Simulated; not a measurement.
## Geometry relaxation of SiH$_{4}$O

- system: SiH$_{4}$O
- method: RKS PBE0/def2-SVP

The input holds or restrains some coordinates. It belongs to a series of runs on one base structure; here: pulled along the bonds that form and break, towards end A. Figures and captions count atoms from 1; the log counts them from 0 in places.

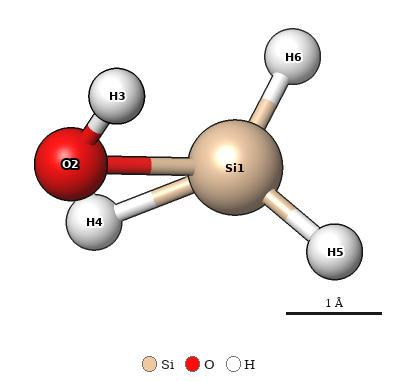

*The input geometry (ball-and-stick view, seen at a tilt; atoms are numbered from 1 in the order of the input).*

Bond lengths as drawn: H–O 1.01 Å, H–Si 1.46 to 1.66 Å and O–Si 1.88 Å.

**The input**
```yaml
crystal:
  periodic: [false, false, false]
  atoms:
    - { symbol: Si, position_ang: [0.0, 0.0, 0.0] }
    - { symbol: O, position_ang: [1.0382, 0.0, 1.5673] }
    - { symbol: H, position_ang: [0.1287, -0.2814, 1.9044] }
    - { symbol: H, position_ang: [1.629, 0.0, 0.3193] }
    - { symbol: H, position_ang: [-0.6877, 1.1914, -0.4862] }
    - { symbol: H, position_ang: [-0.6877, -1.1914, -0.4862] }
basis:
  gaussian: { orbitals: def2-SVP }
hamiltonian:
  xc: pbe0
relax:
  f_tol: 0.15
  max_steps: 25
  restrain:
    - { distance: [1, 3], at: 2.21, k: 30.0 }
    - { distance: [0, 1], at: 1.68, k: 30.0 }
    - { distance: [0, 3], at: 1.46, k: 30.0 }
output:
  orbitals: {}
```

Run on 1 thread of Arm Neoverse V2, 24 GiB of memory available, shared host.

Launched with:
```bash
dft run input.yaml --threads 1 --pin off --max-ram 2048MiB --backend cpu --events-out ev --progress --plain --runs-dir out
```

**The program's output**
```
The last accepted step is kept in [file] (removed where the run ends without a failure and the disk answers)
Engine: dft, aarch64-unknown-linux-gnu
Functional definition: PBE0
  parameter a = 0.25
  parameter kappa = 0.804
  parameter beta = 0.06672455060314922
  exchange = (1 - a)*pbe_x(kappa = kappa, mu = beta*pi^2/3) + a*exact_x
  correlation = pbe_c(beta = beta)
533 factors; integrals over basis functions are off by at most 2.9e-4 eV
mean field evaluation 1: about -9971.7612 eV, gradient 4.6e1 eV
mean field evaluation 2: about -9949.9392 eV, gradient 1.1e2 eV
mean field evaluation 4: about -9975.8717 eV, gradient 3.5e0 eV
mean field evaluation 8: about -9975.9149 eV, gradient 5.3e-2 eV
mean field -9975.91491509 eV, -366.6081112115 hartree, gradient 1.6e-5 eV, S^2 0.000000; 0 other end points of the search recorded, 0 dependent functions left out
the calculation of the forces begins
reference -9975.91493587 eV, -366.6081119753 hartree; 13, 13 occupied and 39, 39 virtual orbitals, 533 factors
relax step   1: F+E_penalty+E_count = -9975.91491509 eV  Δ(F+E_penalty+E_count) = +0.000e0 eV  max|allowed force component| = 5.431e0 eV/Å  E_restraint = 11.51394045 eV  max|allowed force component, restraints' pulls added| = 2.761e1 eV/Å  Δτ_max = 0.0000 Å  (24 SCF iters, accepted)
  distance O 1 - H 3 = 1.3808 Å
  distance Si 0 - O 1 = 1.8800 Å
  distance Si 0 - H 3 = 1.6600 Å
these checks for a lower state are left out or cut short: starts, cluster_reference, orbital_swaps, neighbouring_geometries, increment
533 factors; integrals over basis functions are off by at most 5.0e-4 eV
mean field evaluation 16: about -9977.1628 eV, gradient 1.2e1 eV
mean field -9977.81779220 eV, -366.6780406554 hartree, gradient 2.0e-5 eV, S^2 0.000000; 0 other end points of the search recorded, 0 dependent functions left out
the calculation of the forces begins
reference -9977.81781324 eV, -366.6780414286 hartree; 13, 13 occupied and 39, 39 virtual orbitals, 533 factors
relax step   2: F+E_penalty+E_count = -9977.81779220 eV  Δ(F+E_penalty+E_count) = -1.903e0 eV  max|allowed force component| = 4.039e0 eV/Å  E_restraint = 4.31751245 eV  max|allowed force component, restraints' pulls added| = 1.710e1 eV/Å  Δτ_max = 0.1990 Å  (26 SCF iters, accepted)
  distance O 1 - H 3 = 1.7128 Å
  distance Si 0 - O 1 = 1.8557 Å
  distance Si 0 - H 3 = 1.5590 Å
these checks for a lower state are left out or cut short: starts, cluster_reference, orbital_swaps, neighbouring_geometries, increment
533 factors; integrals over basis functions are off by at most 7.2e-4 eV
mean field -9979.05157647 eV, -366.7233813912 hartree, gradient 2.4e-5 eV, S^2 0.000000; 0 other end points of the search recorded, 0 dependent functions left out
the calculation of the forces begins
reference -9979.05159756 eV, -366.7233821662 hartree; 13, 13 occupied and 39, 39 virtual orbitals, 533 factors
relax step   3: F+E_penalty+E_count = -9979.05157647 eV  Δ(F+E_penalty+E_count) = -1.234e0 eV  max|allowed force component| = 3.088e0 eV/Å  E_restraint = 0.90367994 eV  max|allowed force component, restraints' pulls added| = 7.843e0 eV/Å  Δτ_max = 0.1981 Å  (25 SCF iters, accepted)
  distance O 1 - H 3 = 1.9976 Å
  distance Si 0 - O 1 = 1.7894 Å
  distance Si 0 - H 3 = 1.5160 Å
these checks for a lower state are left out or cut short: starts, cluster_reference, orbital_swaps, neighbouring_geometries, increment
533 factors; integrals over basis functions are off by at most 7.3e-4 eV
mean field evaluation 32: about -9980.1399 eV, gradient 7.6e-4 eV
mean field -9980.13989021 eV, -366.7633761835 hartree, gradient 1.0e-5 eV, S^2 0.000000; 0 other end points of the search recorded, 0 dependent functions left out
the calculation of the forces begins
reference -9980.13991130 eV, -366.7633769585 hartree; 13, 13 occupied and 39, 39 virtual orbitals, 533 factors
relax step   4: F+E_penalty+E_count = -9980.13989021 eV  Δ(F+E_penalty+E_count) = -1.088e0 eV  max|allowed force component| = 1.856e0 eV/Å  E_restraint = 0.02191450 eV  max|allowed force component, restraints' pulls added| = 2.113e0 eV/Å  Δτ_max = 0.1948 Å  (25 SCF iters, accepted)
  distance O 1 - H 3 = 2.2041 Å
  distance Si 0 - O 1 = 1.7013 Å
  distance Si 0 - H 3 = 1.4912 Å
these checks for a lower state are left out or cut short: starts, cluster_reference, orbital_swaps, neighbouring_geometries, increment
533 factors; integrals over basis functions are off by at most 6.7e-4 eV
mean field -9980.44499654 eV, -366.7745886342 hartree, gradient 2.0e-5 eV, S^2 0.000000; 0 other end points of the search recorded, 0 dependent functions left out
the calculation of the forces begins
reference -9980.44501789 eV, -366.7745894188 hartree; 13, 13 occupied and 39, 39 virtual orbitals, 533 factors
relax step   5: F+E_penalty+E_count = -9980.44499654 eV  Δ(F+E_penalty+E_count) = -3.051e-1 eV  max|allowed force component| = 2.201e0 eV/Å  E_restraint = 0.04264267 eV  max|allowed force component, restraints' pulls added| = 1.451e0 eV/Å  Δτ_max = 0.1458 Å  (25 SCF iters, accepted)
  distance O 1 - H 3 = 2.2617 Å
  distance Si 0 - O 1 = 1.6678 Å
  distance Si 0 - H 3 = 1.4651 Å
these checks for a lower state are left out or cut short: starts, cluster_reference, orbital_swaps, neighbouring_geometries, increment
533 factors; integrals over basis functions are off by at most 7.1e-4 eV
mean field -9980.49673146 eV, -366.7764898576 hartree, gradient 6.9e-5 eV, S^2 0.000000; 0 other end points of the search recorded, 0 dependent functions left out
the calculation of the forces begins
reference -9980.49675263 eV, -366.7764906354 hartree; 13, 13 occupied and 39, 39 virtual orbitals, 533 factors
relax step   6: F+E_penalty+E_count = -9980.49673146 eV  Δ(F+E_penalty+E_count) = -5.173e-2 eV  max|allowed force component| = 1.144e0 eV/Å  E_restraint = 0.03447340 eV  max|allowed force component, restraints' pulls added| = 5.557e-1 eV/Å  Δτ_max = 0.0794 Å  (22 SCF iters, accepted)
  distance O 1 - H 3 = 2.2554 Å
  distance Si 0 - O 1 = 1.6665 Å
  distance Si 0 - H 3 = 1.4527 Å
these checks for a lower state are left out or cut short: starts, cluster_reference, orbital_swaps, neighbouring_geometries, increment
533 factors; integrals over basis functions are off by at most 7.0e-4 eV
mean field -9980.51472257 eV, -366.7771510185 hartree, gradient 3.4e-5 eV, S^2 0.000000; 0 other end points of the search recorded, 0 dependent functions left out
the calculation of the forces begins
reference -9980.51474388 eV, -366.7771518017 hartree; 13, 13 occupied and 39, 39 virtual orbitals, 533 factors
relax step   7: F+E_penalty+E_count = -9980.51472257 eV  Δ(F+E_penalty+E_count) = -1.799e-2 eV  max|allowed force component| = 1.033e0 eV/Å  E_restraint = 0.02721467 eV  max|allowed force component, restraints' pulls added| = 1.208e-1 eV/Å  Δτ_max = 0.1046 Å  (21 SCF iters, accepted)
  distance O 1 - H 3 = 2.2493 Å
  distance Si 0 - O 1 = 1.6641 Å
  distance Si 0 - H 3 = 1.4560 Å
533 factors; integrals over basis functions are off by at most 7.0e-4 eV
mean field evaluation 64: about -9980.5147 eV, gradient 9.3e-5 eV
```

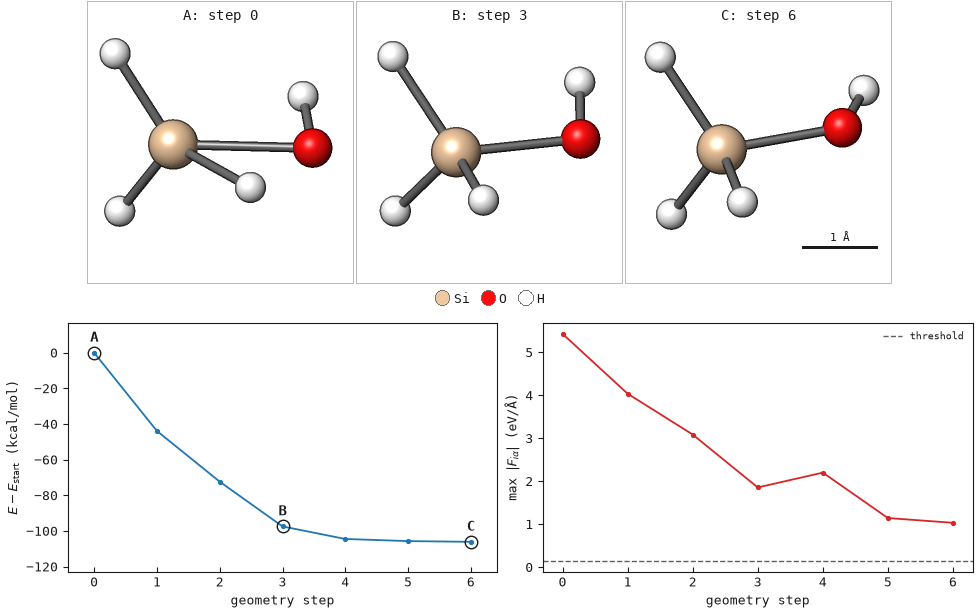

*Frames of the restrained relaxation (ball-and-stick view, seen at an oblique angle) above the curves, on which the letters mark them (the first geometry is step 0 here and step 1 in the log).*

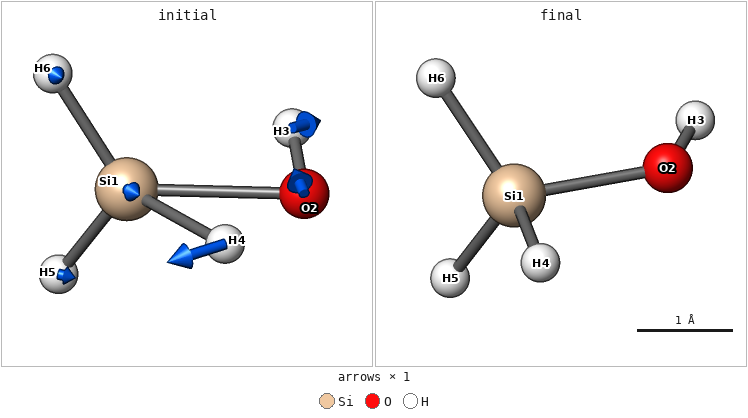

*Before (left) and after (right) the restrained relaxation, at one scale (ball-and-stick view, seen at an oblique angle). The blue arrows give the displacements, at true length.*

H4 moves most after the best rigid fit: 0.69 Å. By element the largest moves are H 0.69 Å, O 0.42 Å, Si 0.23 Å. Among the contacts that change: Si1–O2 1.880 → 1.664 Å, Si1–H4 1.660 → 1.456 Å, O2–H3 1.010 → 0.962 Å, Si1–H5 1.459 → 1.497 Å. Among the angles that change: O2–Si1–H4 45.4° → 92.0°, Si1–O2–H3 77.3° → 120.7°, H4–Si1–H5 121.8° → 112.5°. After 6 geometry steps the energy has fallen by 106.1 kcal/mol. The largest force component goes from 5.4 to 1 eV/Å. (Atoms are counted from 1 in the order of the input.)

```
mean field -9980.51472257 eV, -366.7771510185 hartree, gradient 3.4e-5 eV, S^2 0.000000; 1 other end points of the search recorded, 0 dependent functions left out
the calculation of the forces begins
reference -9980.51474388 eV, -366.7771518017 hartree; 13, 13 occupied and 39, 39 virtual orbitals, 533 factors
Total energy: -9980.51474388 eV, -366.7771518017 hartree
Atom 0 at     0.228451    -0.015263     0.042388 Å, force     0.352142    -0.060990     0.397559 eV/Å
Atom 1 at     0.632597    -0.105268     1.654190 Å, force    -0.648811    -0.028360     0.563426 eV/Å
Atom 2 at    -0.049190    -0.187072     2.327262 Å, force    -0.046760     0.009161    -0.031355 eV/Å
Atom 3 at     1.627078     0.044863    -0.357757 Å, force     0.435189     0.066428    -1.032715 eV/Å
Atom 4 at    -0.536468     1.206453    -0.363582 Å, force    -0.054234    -0.048019     0.068991 eV/Å
Atom 5 at    -0.481968    -1.225114    -0.483900 Å, force    -0.037526     0.061781     0.034094 eV/Å
Dipole moment:    -0.332789    -0.019060     0.076295 e Å
```

**Trajectory as extended XYZ (Å, eV, eV/Å), 7 frames, from step=1 to step=7**
```
6
Properties=species:S:1:pos:R:3:forces:R:3 step=1 energy=-9975.91491
Si    0.0000    0.0000    0.0000    5.0324   0.6498  -1.9089
O     1.0382    0.0000    1.5673   -5.4314  -0.4367   2.8179
H     0.1287   -0.2814    1.9044    2.1849   0.0763   1.7857
H     1.6290    0.0000    0.3193   -0.8728  -0.2027  -3.9689
H    -0.6877    1.1914   -0.4862   -0.4983   0.6101   0.6122
H    -0.6877   -1.1914   -0.4862   -0.4149  -0.6968   0.6620
6
Properties=species:S:1:pos:R:3:forces:R:3 step=2 energy=-9977.81779
Si    0.1036    0.0063    0.0109    4.0389   0.5035   0.3503
O     0.9298    0.0128    1.6725   -2.3809   0.3688  -1.0996
H     0.0956   -0.2995    1.9522   -1.4743  -0.8713   3.0548
H     1.6586   -0.0023    0.1225   -0.5516  -0.0056  -3.3892
H    -0.6849    1.1890   -0.4706    0.1256   0.0317   0.4731
H    -0.6823   -1.1876   -0.4688    0.2423  -0.0271   0.6105
6
Properties=species:S:1:pos:R:3:forces:R:3 step=3 energy=-9979.05158
Si    0.1876    0.0132    0.0614    2.2473   0.3875   0.3929
O     0.8349    0.0274    1.7296   -0.5168   0.7786  -2.5664
H     0.0399   -0.3218    2.0167   -2.6265  -1.2934   3.0876
H     1.6977   -0.0030   -0.0717   -0.4682   0.0679  -2.2436
H    -0.6730    1.1805   -0.4612    0.6331  -0.3186   0.5723
H    -0.6666   -1.1777   -0.4562    0.7311   0.3780   0.7572
6
Properties=species:S:1:pos:R:3:forces:R:3 step=4 energy=-9980.13989
Si    0.2546    0.0235    0.0770    0.7614   0.1353  -0.0438
O     0.7309    0.0405    1.7102   -1.8557  -0.4751  -0.4419
H    -0.0496   -0.3584    2.1165    0.1889   0.1431   1.0091
H     1.7056    0.0028   -0.2663   -0.2664   0.1031  -1.3211
H    -0.6174    1.1741   -0.4220    0.5523  -0.1550   0.3220
H    -0.6035   -1.1641   -0.3969    0.6195   0.2486   0.4756
6
Properties=species:S:1:pos:R:3:forces:R:3 step=5 energy=-9980.44500
Si    0.2396    0.0109    0.0577    0.6757  -0.0985   0.0594
O     0.6835   -0.0609    1.6637   -2.2010  -0.3516   1.2475
H    -0.1264   -0.2802    2.1960    1.3079   0.3543  -0.2973
H     1.6357    0.0515   -0.3846    0.2363   0.0458  -1.0495
H    -0.5196    1.2411   -0.3650   -0.0252  -0.2297   0.1012
H    -0.4923   -1.2438   -0.3493    0.0063   0.2797  -0.0613
6
Properties=species:S:1:pos:R:3:forces:R:3 step=6 energy=-9980.49673
Si    0.2666   -0.0231    0.0221    0.0516   0.1217   0.8929
O     0.6460   -0.0767    1.6439   -0.6778  -0.1532   0.5756
H    -0.0964   -0.2218    2.2406    0.0998   0.0457   0.0795
H     1.6641    0.0720   -0.3631    0.4582  -0.0483  -1.1441
H    -0.5324    1.1826   -0.3252   -0.0621   0.1306  -0.1913
H    -0.5276   -1.2144   -0.3997    0.1302  -0.0966  -0.2126
6
Properties=species:S:1:pos:R:3:forces:R:3 step=7 energy=-9980.51472
Si    0.2285   -0.0153    0.0424    0.3521  -0.0610   0.3976
O     0.6326   -0.1053    1.6542   -0.6488  -0.0284   0.5634
H    -0.0492   -0.1871    2.3273   -0.0468   0.0092  -0.0314
H     1.6271    0.0449   -0.3578    0.4352   0.0664  -1.0327
H    -0.5365    1.2065   -0.3636   -0.0542  -0.0480   0.0690
H    -0.4820   -1.2251   -0.4839   -0.0375   0.0618   0.0341
```

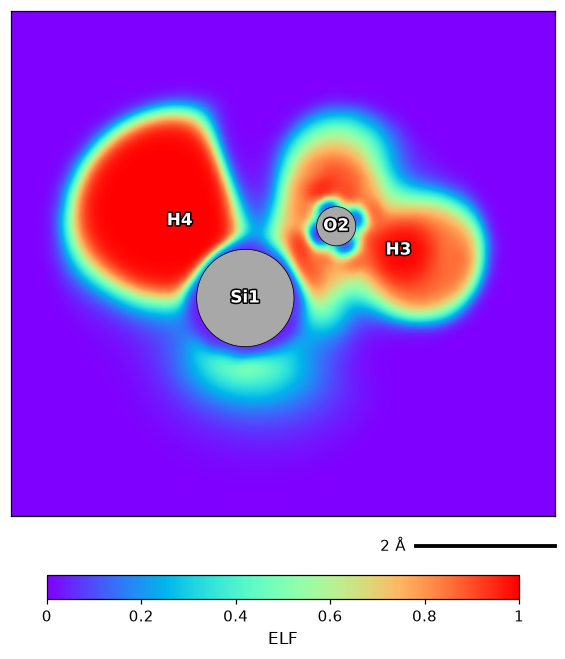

*Electron localisation function on the plane of atoms Si1, O2 and H3. Grey discs, where drawn, cover atomic cores.*

Atoms in the plane: Si, O and H. Si–O (1.66 Å): the ELF peaks at about 0.90 between the atoms. O–H (0.96 Å): the ELF climbs to about 1 towards the hydrogen, as it does in any bond to H (a covalent bond by its length). Si–H (1.46 Å): the ELF climbs to about 1 towards the hydrogen.

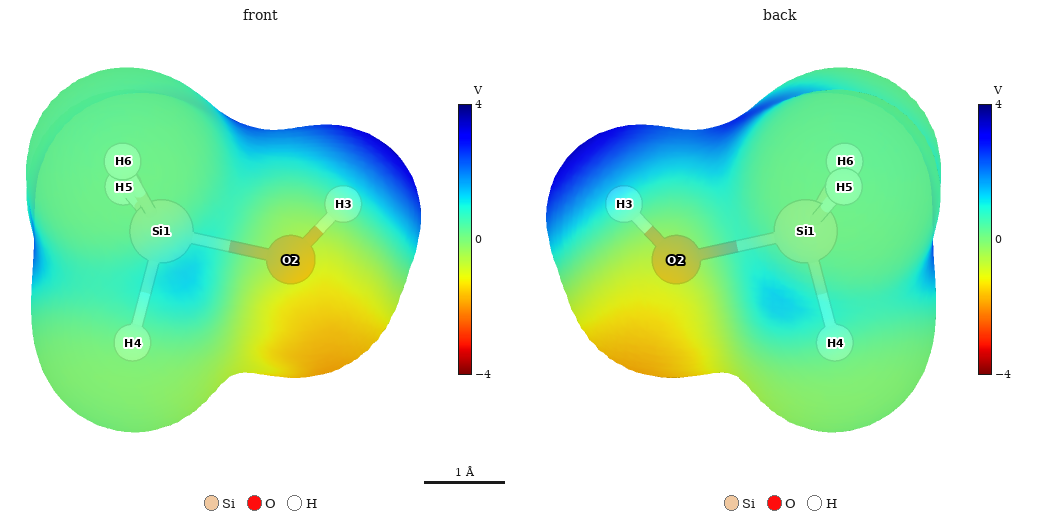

*The molecular electrostatic potential painted on the density surface at 0.004 e/bohr³, seen face on and from behind; the colour scale runs from red (negative) to blue (positive).*

A positive charge is drawn to the negative regions and a negative charge to the positive ones.

**Key numbers**

- outcome: converged under the restraints of the input
- total energy: −9980.5147 eV
- mean-field energy: −9980.5147 eV
- largest force (length of the vector) at the end, held atoms and coordinates included: 1.123 eV/Å
- wall time: 8.2 s
- peak memory: 0.1 GiB
